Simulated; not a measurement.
**GeI: what a guessed cell relaxes into**

Where does this trial cell of GeI go when cell and atoms are let free?

Method: DFT PBE, scalar-relativistic, plane waves, PAW.

## 1. Starting point

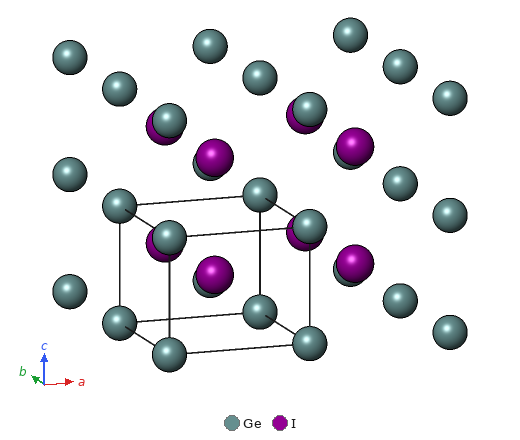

Start, viewed slightly off an axis; germanium teal, iodine purple. 2×2×2 cells are drawn. Atoms on the faces are drawn again on the opposite ones.

Coordinates:

```cif
data_structure
_symmetry_space_group_name_H-M 'P 1'
_symmetry_Int_Tables_number 1
_cell_length_a 4.4996
_cell_length_b 4.4996
_cell_length_c 3.6304
_cell_angle_alpha 90.000
_cell_angle_beta 90.000
_cell_angle_gamma 90.000
_cell_volume 73.50
loop_
_atom_site_label
_atom_site_type_symbol
_atom_site_fract_x
_atom_site_fract_y
_atom_site_fract_z
_atom_site_occupancy
Ge1 Ge 0.00000 0.00000 0.00000 1
I1 I 0.50000 0.50000 0.50000 1
```

A structure generator made this guess: random cell by space group and Wyckoff sites (P4/mmm, No. 123). The dimensions are guesses.

## 2. Probe: one point on a coarse mesh

input.yaml

```yaml
crystal:
  lattice:
    - [4.49960461, 0.0, 0.0]
    - [0.0, 4.49960461, 0.0]
    - [0.0, 0.0, 3.6304273]
  atoms:
    - { symbol: Ge, position: [0.0, 0.0, 0.0] }
    - { symbol: I, position: [0.5, 0.5, 0.5] }
basis:
  ecutwfc: 420
kpoints:
  mp_grid: { grid: [4, 4, 6] }
hamiltonian:
  xc: pbe
scf:
  occupations: { method: gaussian, width: 0.1 }
  lower_state_search: "off"
output:
  forces: true
  stress: true
  eigenvalues: true
```

Command:

```
dft run input.yaml --threads 1 --pin off --max-ram 2048MiB --backend cpu --events-out ev --progress --plain --runs-dir out
```

Log, cut to the lines that bear on the results:

```text
[...]
SCF converged after 7 iterations
Free energy (F): -11806.605907 eV
[...]
E sigma→0 (E₀):  -11806.601311 eV
Entropy (-TS):   -0.009193 eV (-4.597 meV/atom)
Fermi energy:    5.962120 eV
[...]
--- Forces (eV/Å), atoms counted from 1 ---
  atom   1  Ge     0.00000000     0.00000000     0.00000000
  atom   2  I      0.00000000     0.00000000     0.00000000
[...]
--- Stress (GPa, compression-positive) ---
       -5.551430       0.000000       0.000000
        0.000000      -5.551430       0.000000
        0.000000       0.000000      -1.771075
  P = ⅓ Tr σ = -4.2913 GPa (-42.913 kbar)
--- Band table (eV; the first three rows and the last of 24) ---
  k-point 0: bands = ["-39.3372", "-39.3354", "-39.2942", "-39.2942", "-39.2861", "-19.9442", "-19.9415", "-19.8547", "-19.8547", "-19.8343", "-7.2887", "-2.1971", "2.9083", "2.9083", "5.0435", "7.7490", "7.7490", "9.0431", "9.3711", "11.0824"]
[...]
```

It took 2 s on 1 thread of INTEL XEON PLATINUM 8581C at 2.30GHz (Emerald Rapids), shared host; peak memory 0.4 GiB.

The probe gives pressure -4.3 GPa, largest force 0.00 eV/Å, gap on this mesh none (metal). A cheap, loose relaxation comes first.

[end of part 1 of 3]
